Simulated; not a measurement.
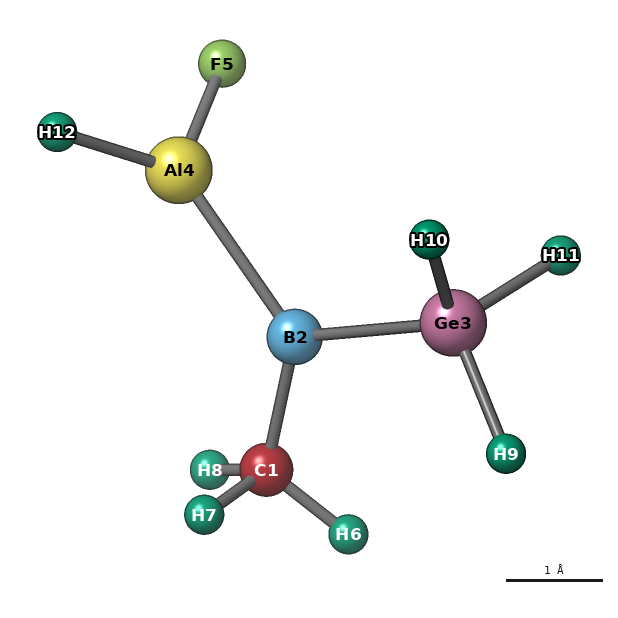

Atoms carry their numbers in the input. The geometry was computed by an optimisation with PBE0-D4/def2-TZVP.

Which atoms are bonded, and how long are the bonds?

| bond | length (Å) |
| --- | --- |
| C1–B2 | 1.556 |
| C1–H6 | 1.093 |
| C1–H7 | 1.107 |
| C1–H8 | 1.092 |
| B2–Ge3 | 2.075 |
| B2–Al4 | 2.126 |
| Ge3–H9 | 1.543 |
| Ge3–H10 | 1.543 |
| Ge3–H11 | 1.545 |
| Al4–F5 | 1.658 |
| Al4–H12 | 1.588 |

A run of the PBE0-D4/def2-TZVP relaxation behind this (12 atoms in its input) took 54 s on 4 threads of Arm Neoverse V1. The host was shared with other jobs. The program was a development build.
